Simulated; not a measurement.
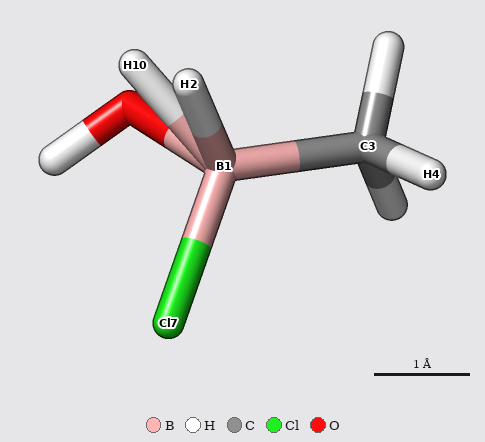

Figure 1. The structure as given in the input (stick view, seen at a tilt; atoms are numbered from 1 in the order of the input). Bond lengths as drawn: B–C 1.57 Å, B–Cl 1.83 Å, B–H 1.36 to 1.43 Å, B–O 1.57 Å, C–H 1.10 Å and H–O 0.97 Å.

CH₆BClO: molecular dynamics (part 1 of 3)

The run: molecular dynamics of CH₆BClO. Method and program: RKS B3LYP/6-31G*.

It belongs to a series of runs on one base structure; here: dynamics from the highest image of the converged band. Figures and captions count atoms from 1; the log counts them from 0 in places.

**Input**
```yaml
crystal:
  periodic: [false, false, false]
  atoms:
    - { symbol: B, position_ang: [-0.019563, 0.303171, -0.007837] }
    - { symbol: H, position_ang: [0.010456, -0.230343, 1.240431] }
    - { symbol: C, position_ang: [1.348287, 0.042825, -0.739402] }
    - { symbol: H, position_ang: [1.503486, -1.019833, -0.955201] }
    - { symbol: H, position_ang: [1.356026, 0.581308, -1.696141] }
    - { symbol: H, position_ang: [2.201252, 0.401205, -0.150987] }
    - { symbol: Cl, position_ang: [-1.577892, -0.289959, -0.765354] }
    - { symbol: O, position_ang: [-0.173351, 1.772105, 0.533942] }
    - { symbol: H, position_ang: [-1.108053, 2.03651, 0.462622] }
    - { symbol: H, position_ang: [-0.12625, 0.779211, 1.333526] }
basis:
  gaussian: { orbitals: "6-31G*" }
hamiltonian:
  xc: b3lyp
md:
  timestep: 0.5
  n_steps: 121
  ensemble: nve
  temperature: 100.0
  initial_velocities: maxwell_boltzmann
  seed: 8137
```

Run on 1 thread of Intel Xeon @ 2.50GHz (Skylake/Cascade Lake), 64 GiB of memory available, shared host.

Run as:
```bash
dft run input.yaml --threads 1 --pin off --max-ram 2048MiB --backend cpu --events-out ev --progress --plain --runs-dir out
```

**Output**
```
Engine: dft, x86_64-unknown-linux-gnu
Functional definition: B3LYP
  parameter a0 = 0.2
  parameter ax = 0.72
  parameter ac = 0.81
  exchange = (1 - a0 - ax)*slater_x + ax*b88_x + a0*exact_x
  correlation = (1 - ac)*vwn_rpa_c + ac*lyp_c
862 factors; integrals over basis functions are off by at most 5.0e-4 eV
mean field evaluation 1: about -16374.6916 eV, gradient 5.6e1 eV
mean field evaluation 2: about -16368.4790 eV, gradient 7.9e1 eV
mean field evaluation 4: about -16380.9192 eV, gradient 2.2e0 eV
mean field evaluation 8: about -16380.9368 eV, gradient 2.4e-2 eV
mean field -16380.93675788 eV, -601.9883224543 hartree, gradient 1.0e-5 eV, S^2 0.000000; 0 other end points of the search recorded, 0 dependent functions left out
the calculation of the forces begins
reference -16380.93695565 eV, -601.9883297223 hartree; 21, 21 occupied and 55, 55 virtual orbitals, 862 factors
md step     0: t =     0.00 fs  T =   100.0 K  F+E_penalty+E_count = -16380.93675788 eV  E_kin = 0.103408 eV  conserved = -16380.83334988 eV  (25 SCF iters)
these checks for a lower state are left out or cut short: starts, cluster_reference, orbital_swaps, neighbouring_geometries, increment
862 factors; integrals over basis functions are off by at most 4.9e-4 eV
mean field evaluation 16: about -16380.9244 eV, gradient 7.0e-1 eV
mean field -16380.93337420 eV, -601.9881981064 hartree, gradient 5.7e-6 eV, S^2 0.000000; 0 other end points of the search recorded, 0 dependent functions left out
the calculation of the forces begins
reference -16380.93357190 eV, -601.9882053718 hartree; 21, 21 occupied and 55, 55 virtual orbitals, 862 factors
md step     1: t =     0.50 fs  T =    96.8 K  F+E_penalty+E_count = -16380.93337420 eV  E_kin = 0.100065 eV  conserved = -16380.83330891 eV  (28 SCF iters)
[... from here on the SCF iterations and repeated set-up lines of each step are left out, up to the last step ...]
md step     2: t =     1.00 fs  T =    87.5 K  F+E_penalty+E_count = -16380.92364048 eV  E_kin = 0.090464 eV  conserved = -16380.83317646 eV  (29 SCF iters)
md step     3: t =     1.50 fs  T =    74.2 K  F+E_penalty+E_count = -16380.90968485 eV  E_kin = 0.076692 eV  conserved = -16380.83299235 eV  (29 SCF iters)
md step     4: t =     2.00 fs  T =    59.6 K  F+E_penalty+E_count = -16380.89445404 eV  E_kin = 0.061648 eV  conserved = -16380.83280561 eV  (23 SCF iters)
md step     5: t =     2.50 fs  T =    46.7 K  F+E_penalty+E_count = -16380.88093044 eV  E_kin = 0.048268 eV  conserved = -16380.83266211 eV  (23 SCF iters)
md step     6: t =     3.00 fs  T =    37.5 K  F+E_penalty+E_count = -16380.87140398 eV  E_kin = 0.038811 eV  conserved = -16380.83259314 eV  (23 SCF iters)
md step     7: t =     3.50 fs  T =    33.2 K  F+E_penalty+E_count = -16380.86697953 eV  E_kin = 0.034371 eV  conserved = -16380.83260806 eV  (23 SCF iters)
md step     8: t =     4.00 fs  T =    33.6 K  F+E_penalty+E_count = -16380.86743227 eV  E_kin = 0.034739 eV  conserved = -16380.83269298 eV  (23 SCF iters)
md step     9: t =     4.50 fs  T =    37.3 K  F+E_penalty+E_count = -16380.87143591 eV  E_kin = 0.038621 eV  conserved = -16380.83281451 eV  (23 SCF iters)
md step    10: t =     5.00 fs  T =    42.7 K  F+E_penalty+E_count = -16380.87709386 eV  E_kin = 0.044164 eV  conserved = -16380.83293026 eV  (24 SCF iters)
md step    11: t =     5.50 fs  T =    48.0 K  F+E_penalty+E_count = -16380.88260822 eV  E_kin = 0.049606 eV  conserved = -16380.83300193 eV  (24 SCF iters)
md step    12: t =     6.00 fs  T =    52.1 K  F+E_penalty+E_count = -16380.88687150 eV  E_kin = 0.053862 eV  conserved = -16380.83300902 eV  (24 SCF iters)
md step    13: t =     6.50 fs  T =    55.0 K  F+E_penalty+E_count = -16380.88977883 eV  E_kin = 0.056823 eV  conserved = -16380.83295568 eV  (24 SCF iters)
md step    14: t =     7.00 fs  T =    57.3 K  F+E_penalty+E_count = -16380.89215944 eV  E_kin = 0.059292 eV  conserved = -16380.83286730 eV  (24 SCF iters)
md step    15: t =     7.50 fs  T =    60.5 K  F+E_penalty+E_count = -16380.89537576 eV  E_kin = 0.062596 eV  conserved = -16380.83277984 eV  (24 SCF iters)
md step    16: t =     8.00 fs  T =    65.8 K  F+E_penalty+E_count = -16380.90076748 eV  E_kin = 0.068043 eV  conserved = -16380.83272406 eV  (24 SCF iters)
md step    17: t =     8.50 fs  T =    74.0 K  F+E_penalty+E_count = -16380.90918222 eV  E_kin = 0.076470 eV  conserved = -16380.83271195 eV  (24 SCF iters)
md step    18: t =     9.00 fs  T =    85.2 K  F+E_penalty+E_count = -16380.92079681 eV  E_kin = 0.088066 eV  conserved = -16380.83273105 eV  (24 SCF iters)
md step    19: t =     9.50 fs  T =    99.2 K  F+E_penalty+E_count = -16380.93530853 eV  E_kin = 0.102557 eV  conserved = -16380.83275127 eV  (26 SCF iters)
md step    20: t =    10.00 fs  T =   115.7 K  F+E_penalty+E_count = -16380.95240452 eV  E_kin = 0.119666 eV  conserved = -16380.83273847 eV  (26 SCF iters)
md step    21: t =    10.50 fs  T =   135.0 K  F+E_penalty+E_count = -16380.97228963 eV  E_kin = 0.139617 eV  conserved = -16380.83267217 eV  (26 SCF iters)
md step    22: t =    11.00 fs  T =   158.1 K  F+E_penalty+E_count = -16380.99600882 eV  E_kin = 0.163450 eV  conserved = -16380.83255879 eV  (26 SCF iters)
md step    23: t =    11.50 fs  T =   186.6 K  F+E_penalty+E_count = -16381.02536501 eV  E_kin = 0.192928 eV  conserved = -16380.83243700 eV  (25 SCF iters)
md step    24: t =    12.00 fs  T =   222.4 K  F+E_penalty+E_count = -16381.06235036 eV  E_kin = 0.229973 eV  conserved = -16380.83237721 eV  (25 SCF iters)
md step    25: t =    12.50 fs  T =   266.6 K  F+E_penalty+E_count = -16381.10812354 eV  E_kin = 0.275651 eV  conserved = -16380.83247286 eV  (25 SCF iters)
md step    26: t =    13.00 fs  T =   318.1 K  F+E_penalty+E_count = -16381.16170398 eV  E_kin = 0.328891 eV  conserved = -16380.83281256 eV  (26 SCF iters)
md step    27: t =    13.50 fs  T =   372.7 K  F+E_penalty+E_count = -16381.21885021 eV  E_kin = 0.385440 eV  conserved = -16380.83341020 eV  (26 SCF iters)
md step    28: t =    14.00 fs  T =   423.7 K  F+E_penalty+E_count = -16381.27222799 eV  E_kin = 0.438159 eV  conserved = -16380.83406916 eV  (26 SCF iters)
md step    29: t =    14.50 fs  T =   464.6 K  F+E_penalty+E_count = -16381.31475817 eV  E_kin = 0.480484 eV  conserved = -16380.83427452 eV  (25 SCF iters)
md step    30: t =    15.00 fs  T =   496.8 K  F+E_penalty+E_count = -16381.34717093 eV  E_kin = 0.513714 eV  conserved = -16380.83345672 eV  (25 SCF iters)
md step    31: t =    15.50 fs  T =   534.9 K  F+E_penalty+E_count = -16381.38502621 eV  E_kin = 0.553120 eV  conserved = -16380.83190608 eV  (25 SCF iters)
md step    32: t =    16.00 fs  T =   600.9 K  F+E_penalty+E_count = -16381.45257393 eV  E_kin = 0.621363 eV  conserved = -16380.83121115 eV  (25 SCF iters)
md step    33: t =    16.50 fs  T =   703.4 K  F+E_penalty+E_count = -16381.55984427 eV  E_kin = 0.727388 eV  conserved = -16380.83245622 eV  (25 SCF iters)
md step    34: t =    17.00 fs  T =   825.7 K  F+E_penalty+E_count = -16381.68826908 eV  E_kin = 0.853788 eV  conserved = -16380.83448083 eV  (25 SCF iters)
md step    35: t =    17.50 fs  T =   939.4 K  F+E_penalty+E_count = -16381.80696052 eV  E_kin = 0.971461 eV  conserved = -16380.83549916 eV  (25 SCF iters)
md step    36: t =    18.00 fs  T =  1028.5 K  F+E_penalty+E_count = -16381.89862991 eV  E_kin = 1.063514 eV  conserved = -16380.83511548 eV  (25 SCF iters)
md step    37: t =    18.50 fs  T =  1095.7 K  F+E_penalty+E_count = -16381.96705373 eV  E_kin = 1.133039 eV  conserved = -16380.83401480 eV  (25 SCF iters)
md step    38: t =    19.00 fs  T =  1155.7 K  F+E_penalty+E_count = -16382.02801946 eV  E_kin = 1.195075 eV  conserved = -16380.83294492 eV  (25 SCF iters)
md step    39: t =    19.50 fs  T =  1223.8 K  F+E_penalty+E_count = -16382.09789067 eV  E_kin = 1.265557 eV  conserved = -16380.83233334 eV  (24 SCF iters)
md step    40: t =    20.00 fs  T =  1309.5 K  F+E_penalty+E_count = -16382.18643256 eV  E_kin = 1.354082 eV  conserved = -16380.83235055 eV  (25 SCF iters)
md step    41: t =    20.50 fs  T =  1412.5 K  F+E_penalty+E_count = -16382.29367010 eV  E_kin = 1.460631 eV  conserved = -16380.83303885 eV  (25 SCF iters)
md step    42: t =    21.00 fs  T =  1522.9 K  F+E_penalty+E_count = -16382.40912267 eV  E_kin = 1.574785 eV  conserved = -16380.83433747 eV  (25 SCF iters)
md step    43: t =    21.50 fs  T =  1621.9 K  F+E_penalty+E_count = -16382.51314206 eV  E_kin = 1.677194 eV  conserved = -16380.83594812 eV  (25 SCF iters)
md step    44: t =    22.00 fs  T =  1687.7 K  F+E_penalty+E_count = -16382.58235924 eV  E_kin = 1.745268 eV  conserved = -16380.83709137 eV  (25 SCF iters)
md step    45: t =    22.50 fs  T =  1707.5 K  F+E_penalty+E_count = -16382.60227985 eV  E_kin = 1.765692 eV  conserved = -16380.83658824 eV  (28 SCF iters)
md step    46: t =    23.00 fs  T =  1692.2 K  F+E_penalty+E_count = -16382.58403972 eV  E_kin = 1.749916 eV  conserved = -16380.83412330 eV  (28 SCF iters)
md step    47: t =    23.50 fs  T =  1677.0 K  F+E_penalty+E_count = -16382.56606700 eV  E_kin = 1.734201 eV  conserved = -16380.83186562 eV  (25 SCF iters)
md step    48: t =    24.00 fs  T =  1691.5 K  F+E_penalty+E_count = -16382.58154528 eV  E_kin = 1.749095 eV  conserved = -16380.83245019 eV  (25 SCF iters)
md step    49: t =    24.50 fs  T =  1728.8 K  F+E_penalty+E_count = -16382.62256360 eV  E_kin = 1.787708 eV  conserved = -16380.83485571 eV  (28 SCF iters)
md step    50: t =    25.00 fs  T =  1757.6 K  F+E_penalty+E_count = -16382.65369261 eV  E_kin = 1.817512 eV  conserved = -16380.83618048 eV  (29 SCF iters)
md step    51: t =    25.50 fs  T =  1757.3 K  F+E_penalty+E_count = -16382.65282504 eV  E_kin = 1.817212 eV  conserved = -16380.83561348 eV  (29 SCF iters)
md step    52: t =    26.00 fs  T =  1732.5 K  F+E_penalty+E_count = -16382.62571035 eV  E_kin = 1.791580 eV  conserved = -16380.83412986 eV  (29 SCF iters)
md step    53: t =    26.50 fs  T =  1702.8 K  F+E_penalty+E_count = -16382.59354334 eV  E_kin = 1.760813 eV  conserved = -16380.83272986 eV  (29 SCF iters)
md step    54: t =    27.00 fs  T =  1688.3 K  F+E_penalty+E_count = -16382.57768537 eV  E_kin = 1.745808 eV  conserved = -16380.83187744 eV  (29 SCF iters)
md step    55: t =    27.50 fs  T =  1701.9 K  F+E_penalty+E_count = -16382.59156626 eV  E_kin = 1.759870 eV  conserved = -16380.83169596 eV  (29 SCF iters)
md step    56: t =    28.00 fs  T =  1746.3 K  F+E_penalty+E_count = -16382.63803037 eV  E_kin = 1.805829 eV  conserved = -16380.83220164 eV  (29 SCF iters)
md step    57: t =    28.50 fs  T =  1813.8 K  F+E_penalty+E_count = -16382.70892188 eV  E_kin = 1.875570 eV  conserved = -16380.83335165 eV  (29 SCF iters)
md step    58: t =    29.00 fs  T =  1887.0 K  F+E_penalty+E_count = -16382.78618526 eV  E_kin = 1.951291 eV  conserved = -16380.83489440 eV  (29 SCF iters)
md step    59: t =    29.50 fs  T =  1944.3 K  F+E_penalty+E_count = -16382.84663306 eV  E_kin = 2.010521 eV  conserved = -16380.83611173 eV  (29 SCF iters)
md step    60: t =    30.00 fs  T =  1970.6 K  F+E_penalty+E_count = -16382.87365184 eV  E_kin = 2.037776 eV  conserved = -16380.83587553 eV  (25 SCF iters)
md step    61: t =    30.50 fs  T =  1972.3 K  F+E_penalty+E_count = -16382.87333927 eV  E_kin = 2.039507 eV  conserved = -16380.83383216 eV  (28 SCF iters)
md step    62: t =    31.00 fs  T =  1977.6 K  F+E_penalty+E_count = -16382.87695657 eV  E_kin = 2.044983 eV  conserved = -16380.83197361 eV  (29 SCF iters)
md step    63: t =    31.50 fs  T =  2009.7 K  F+E_penalty+E_count = -16382.91095809 eV  E_kin = 2.078141 eV  conserved = -16380.83281690 eV  (29 SCF iters)
md step    64: t =    32.00 fs  T =  2057.3 K  F+E_penalty+E_count = -16382.96282376 eV  E_kin = 2.127415 eV  conserved = -16380.83540911 eV  (29 SCF iters)
md step    65: t =    32.50 fs  T =  2085.9 K  F+E_penalty+E_count = -16382.99389671 eV  E_kin = 2.157021 eV  conserved = -16380.83687531 eV  (29 SCF iters)
md step    66: t =    33.00 fs  T =  2072.8 K  F+E_penalty+E_count = -16382.97979340 eV  E_kin = 2.143448 eV  conserved = -16380.83634498 eV  (29 SCF iters)
md step    67: t =    33.50 fs  T =  2021.9 K  F+E_penalty+E_count = -16382.92562609 eV  E_kin = 2.090843 eV  conserved = -16380.83478336 eV  (29 SCF iters)
md step    68: t =    34.00 fs  T =  1953.9 K  F+E_penalty+E_count = -16382.85373740 eV  E_kin = 2.020499 eV  conserved = -16380.83323803 eV  (29 SCF iters)
md step    69: t =    34.50 fs  T =  1891.1 K  F+E_penalty+E_count = -16382.78775319 eV  E_kin = 1.955534 eV  conserved = -16380.83221951 eV  (29 SCF iters)
md step    70: t =    35.00 fs  T =  1848.9 K  F+E_penalty+E_count = -16382.74376118 eV  E_kin = 1.911889 eV  conserved = -16380.83187223 eV  (29 SCF iters)
md step    71: t =    35.50 fs  T =  1832.6 K  F+E_penalty+E_count = -16382.72731364 eV  E_kin = 1.895105 eV  conserved = -16380.83220845 eV  (29 SCF iters)
md step    72: t =    36.00 fs  T =  1837.2 K  F+E_penalty+E_count = -16382.73303213 eV  E_kin = 1.899857 eV  conserved = -16380.83317501 eV  (29 SCF iters)
md step    73: t =    36.50 fs  T =  1848.3 K  F+E_penalty+E_count = -16382.74581693 eV  E_kin = 1.911286 eV  conserved = -16380.83453060 eV  (29 SCF iters)
md step    74: t =    37.00 fs  T =  1846.9 K  F+E_penalty+E_count = -16382.74547487 eV  E_kin = 1.909889 eV  conserved = -16380.83558603 eV  (29 SCF iters)
md step    75: t =    37.50 fs  T =  1820.8 K  F+E_penalty+E_count = -16382.71803825 eV  E_kin = 1.882811 eV  conserved = -16380.83522724 eV  (29 SCF iters)
md step    76: t =    38.00 fs  T =  1778.2 K  F+E_penalty+E_count = -16382.67182240 eV  E_kin = 1.838796 eV  conserved = -16380.83302592 eV  (29 SCF iters)
md step    77: t =    38.50 fs  T =  1750.4 K  F+E_penalty+E_count = -16382.64094558 eV  E_kin = 1.810059 eV  conserved = -16380.83088612 eV  (29 SCF iters)
md step    78: t =    39.00 fs  T =  1764.8 K  F+E_penalty+E_count = -16382.65636043 eV  E_kin = 1.824895 eV  conserved = -16380.83146591 eV  (25 SCF iters)
md step    79: t =    39.50 fs  T =  1813.7 K  F+E_penalty+E_count = -16382.70955490 eV  E_kin = 1.875484 eV  conserved = -16380.83407124 eV  (29 SCF iters)
md step    80: t =    40.00 fs  T =  1862.6 K  F+E_penalty+E_count = -16382.76186883 eV  E_kin = 1.926056 eV  conserved = -16380.83581270 eV  (29 SCF iters)
md step    81: t =    40.50 fs  T =  1885.0 K  F+E_penalty+E_count = -16382.78489589 eV  E_kin = 1.949247 eV  conserved = -16380.83564926 eV  (29 SCF iters)
md step    82: t =    41.00 fs  T =  1879.6 K  F+E_penalty+E_count = -16382.77809242 eV  E_kin = 1.943640 eV  conserved = -16380.83445203 eV  (29 SCF iters)
md step    83: t =    41.50 fs  T =  1861.4 K  F+E_penalty+E_count = -16382.75808757 eV  E_kin = 1.924844 eV  conserved = -16380.83324318 eV  (29 SCF iters)
md step    84: t =    42.00 fs  T =  1847.8 K  F+E_penalty+E_count = -16382.74324366 eV  E_kin = 1.910722 eV  conserved = -16380.83252204 eV  (29 SCF iters)
md step    85: t =    42.50 fs  T =  1849.6 K  F+E_penalty+E_count = -16382.74504577 eV  E_kin = 1.912628 eV  conserved = -16380.83241763 eV  (29 SCF iters)
md step    86: t =    43.00 fs  T =  1868.7 K  F+E_penalty+E_count = -16382.76533991 eV  E_kin = 1.932415 eV  conserved = -16380.83292539 eV  (29 SCF iters)
md step    87: t =    43.50 fs  T =  1897.5 K  F+E_penalty+E_count = -16382.79617531 eV  E_kin = 1.962189 eV  conserved = -16380.83398592 eV  (29 SCF iters)
md step    88: t =    44.00 fs  T =  1920.3 K  F+E_penalty+E_count = -16382.82108951 eV  E_kin = 1.985716 eV  conserved = -16380.83537304 eV  (29 SCF iters)
md step    89: t =    44.50 fs  T =  1917.7 K  F+E_penalty+E_count = -16382.81949661 eV  E_kin = 1.983063 eV  conserved = -16380.83643404 eV  (29 SCF iters)
md step    90: t =    45.00 fs  T =  1877.4 K  F+E_penalty+E_count = -16382.77746314 eV  E_kin = 1.941379 eV  conserved = -16380.83608392 eV  (29 SCF iters)
md step    91: t =    45.50 fs  T =  1808.0 K  F+E_penalty+E_count = -16382.70345488 eV  E_kin = 1.869617 eV  conserved = -16380.83383813 eV  (29 SCF iters)
md step    92: t =    46.00 fs  T =  1741.9 K  F+E_penalty+E_count = -16382.63272554 eV  E_kin = 1.801223 eV  conserved = -16380.83150282 eV  (29 SCF iters)
md step    93: t =    46.50 fs  T =  1709.5 K  F+E_penalty+E_count = -16382.59953342 eV  E_kin = 1.767711 eV  conserved = -16380.83182196 eV  (29 SCF iters)
md step    94: t =    47.00 fs  T =  1707.0 K  F+E_penalty+E_count = -16382.59952511 eV  E_kin = 1.765224 eV  conserved = -16380.83430134 eV  (29 SCF iters)
md step    95: t =    47.50 fs  T =  1702.3 K  F+E_penalty+E_count = -16382.59634633 eV  E_kin = 1.760313 eV  conserved = -16380.83603374 eV  (29 SCF iters)
md step    96: t =    48.00 fs  T =  1669.4 K  F+E_penalty+E_count = -16382.56215165 eV  E_kin = 1.726330 eV  conserved = -16380.83582173 eV  (25 SCF iters)
md step    97: t =    48.50 fs  T =  1608.1 K  F+E_penalty+E_count = -16382.49735685 eV  E_kin = 1.662894 eV  conserved = -16380.83446251 eV  (28 SCF iters)
md step    98: t =    49.00 fs  T =  1535.9 K  F+E_penalty+E_count = -16382.42117988 eV  E_kin = 1.588195 eV  conserved = -16380.83298443 eV  (28 SCF iters)
md step    99: t =    49.50 fs  T =  1474.0 K  F+E_penalty+E_count = -16382.35620733 eV  E_kin = 1.524284 eV  conserved = -16380.83192296 eV  (28 SCF iters)
md step   100: t =    50.00 fs  T =  1438.7 K  F+E_penalty+E_count = -16382.31923383 eV  E_kin = 1.487772 eV  conserved = -16380.83146215 eV  (29 SCF iters)
md step   101: t =    50.50 fs  T =  1437.0 K  F+E_penalty+E_count = -16382.31761252 eV  E_kin = 1.485939 eV  conserved = -16380.83167314 eV  (29 SCF iters)
md step   102: t =    51.00 fs  T =  1465.4 K  F+E_penalty+E_count = -16382.34791414 eV  E_kin = 1.515340 eV  conserved = -16380.83257440 eV  (28 SCF iters)
md step   103: t =    51.50 fs  T =  1510.5 K  F+E_penalty+E_count = -16382.39597284 eV  E_kin = 1.561968 eV  conserved = -16380.83400436 eV  (28 SCF iters)
md step   104: t =    52.00 fs  T =  1552.0 K  F+E_penalty+E_count = -16382.44027871 eV  E_kin = 1.604943 eV  conserved = -16380.83533577 eV  (28 SCF iters)
md step   105: t =    52.50 fs  T =  1573.4 K  F+E_penalty+E_count = -16382.46241818 eV  E_kin = 1.626985 eV  conserved = -16380.83543337 eV  (28 SCF iters)
md step   106: t =    53.00 fs  T =  1576.3 K  F+E_penalty+E_count = -16382.46370879 eV  E_kin = 1.630058 eV  conserved = -16380.83365037 eV  (28 SCF iters)
md step   107: t =    53.50 fs  T =  1586.5 K  F+E_penalty+E_count = -16382.47215695 eV  E_kin = 1.640579 eV  conserved = -16380.83157774 eV  (29 SCF iters)
md step   108: t =    54.00 fs  T =  1630.2 K  F+E_penalty+E_count = -16382.51768215 eV  E_kin = 1.685719 eV  conserved = -16380.83196283 eV  (29 SCF iters)
md step   109: t =    54.50 fs  T =  1701.9 K  F+E_penalty+E_count = -16382.59445821 eV  E_kin = 1.759948 eV  conserved = -16380.83451037 eV  (29 SCF iters)
md step   110: t =    55.00 fs  T =  1768.3 K  F+E_penalty+E_count = -16382.66489053 eV  E_kin = 1.828532 eV  conserved = -16380.83635870 eV  (28 SCF iters)
md step   111: t =    55.50 fs  T =  1801.7 K  F+E_penalty+E_count = -16382.69929114 eV  E_kin = 1.863051 eV  conserved = -16380.83623985 eV  (29 SCF iters)
md step   112: t =    56.00 fs  T =  1800.2 K  F+E_penalty+E_count = -16382.69646726 eV  E_kin = 1.861518 eV  conserved = -16380.83494877 eV  (29 SCF iters)
md step   113: t =    56.50 fs  T =  1780.1 K  F+E_penalty+E_count = -16382.67434039 eV  E_kin = 1.840778 eV  conserved = -16380.83356279 eV  (29 SCF iters)
md step   114: t =    57.00 fs  T =  1761.2 K  F+E_penalty+E_count = -16382.65386198 eV  E_kin = 1.821221 eV  conserved = -16380.83264135 eV  (25 SCF iters)
md step   115: t =    57.50 fs  T =  1757.3 K  F+E_penalty+E_count = -16382.64951002 eV  E_kin = 1.817166 eV  conserved = -16380.83234382 eV  (30 SCF iters)
md step   116: t =    58.00 fs  T =  1772.9 K  F+E_penalty+E_count = -16382.66600824 eV  E_kin = 1.833326 eV  conserved = -16380.83268235 eV  (29 SCF iters)
md step   117: t =    58.50 fs  T =  1802.8 K  F+E_penalty+E_count = -16382.69786566 eV  E_kin = 1.864249 eV  conserved = -16380.83361634 eV  (30 SCF iters)
md step   118: t =    59.00 fs  T =  1832.9 K  F+E_penalty+E_count = -16382.73033891 eV  E_kin = 1.895390 eV  conserved = -16380.83494900 eV  (26 SCF iters)
```

Time and hardware: the B3LYP/6-31G* dynamics run behind this (10 atoms in its input) needed 7.5 min of wall time on one thread of Intel Xeon Platinum 8259CL (Skylake/Cascade Lake). The machine was shared, and the program was a development build.
